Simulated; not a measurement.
# Ti2NF2 monolayer: heat capacity C_V against temperature, fitted and tested on a withheld row

System: Ti2NF2 monolayer, 1 N, 2 Ti and 2 F in the cell. Cell as run: a = 3.060, b = 3.060, c = 33.200 Å, angles 90.0, 90.0, 120.0°, 5 atoms. From the study “Lattice dynamics of Ti2NF2 monolayer”.

Method: DFT PBE, scalar-relativistic, plane waves, PAW; PAW set soft_1. Settings shared by all rows: cutoff 420 eV, 20×20×1 k-mesh, 4×4×1 q-mesh, Methfessel-Paxton occupations, smearing width 0.2 eV, PAW set soft 1. This run has no spin polarisation, although Ti can carry a moment. Values taken over the cell's volume include its vacuum. The program's warnings: eigensolver not converged and symmetry narrowed by fft grid. The phonon runs are without spin polarisation, although the cell has an odd electron count. In a sheet or slab the interpolated bending branch near Γ is rough, since the rotational sum rule isn't imposed. A phonon run warned that its eigensolver left some bands unconverged in a pass. The starting cell was built on a prototype and not taken from a measurement. These are harmonic frequencies at zero temperature: anharmonic shifts, linewidths and thermal expansion are left out.

Harmonic thermodynamic functions per atom, from the density of states. Interpolated from a 4×4×1 q mesh.

Results; the value marked ? is withheld:

```csv
temperature (K),heat capacity C_V (J/mol-atom/K)
0,0.00
100,7.68
200,16.05
300,19.89
400,?
500,22.80
600,23.41
700,23.79
800,24.05
900,24.23
1000,24.36
```

Q: What heat capacity C_V should the row at temperature = 400 K hold? Fit a suitable law to the other rows.

**Law.** At high temperature the harmonic heat capacity approaches 3R as C_V = 3R (1 − Θ²/20T² + b/T⁴), a parabola in 1/T², with Θ the second-moment Debye temperature. Only rows above 0.85 × 3R are used. In symbols, C_V = c0 + c1 w + c2 w², w = 10⁴/T², with heat capacity C_V in J/mol-atom/K.

**Fit.** Least squares on 6 rows gives c0 = 24.9309, c1 = -58.4005 and c2 = 128.46.

```csv
temperature (K),w,computed,fit,computed − fit
500,0.04,22.80,22.800,0.000
600,0.027778,23.41,23.408,0.002
700,0.020408,23.79,23.793,-0.003
800,0.015625,24.05,24.050,0.000
900,0.012346,24.23,24.229,0.001
1000,0.01,24.36,24.360,0.000
```

The intercept, 24.93, stands against 3R = 24.94 J/(mol K). From the linear term, Θ = √(−20 × 10⁴ c1 / c0) = 684 K.

**Prediction.** At temperature = 400 K, w = 0.0625, so the law predicts 21.783 J/mol-atom/K. The computed value is 21.78 J/mol-atom/K, within one unit of its last digit of the prediction. The row lies beyond the fitted rows, so this is an extrapolation. The miss is of the size of the rounding of the printed values.

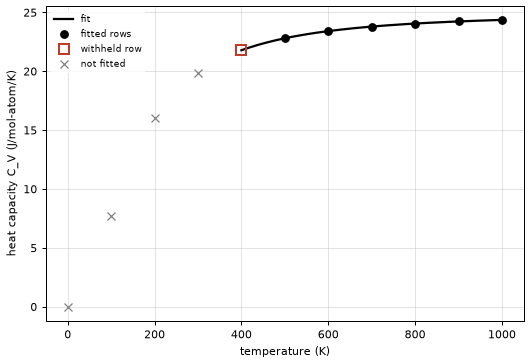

The rows, the fitted law and the withheld row.

The run (DFPT phonons, PBE, Ti2NF2, 5 atoms, k-mesh 20×20×1, cutoff 420 eV, q-mesh 4×4×1) took 37 min on 4 threads of Arm Neoverse V1, shared host.

[Logs are printed without paths, hosts, clocks, repeated set-up lines and the standing remarks that a program may print on its own settings, such as how far it seeks lower states.]

[Hosts, paths, dates, database ids (printed as entryN), source tags and the programs' standing remarks are cut or masked in the printed files.]
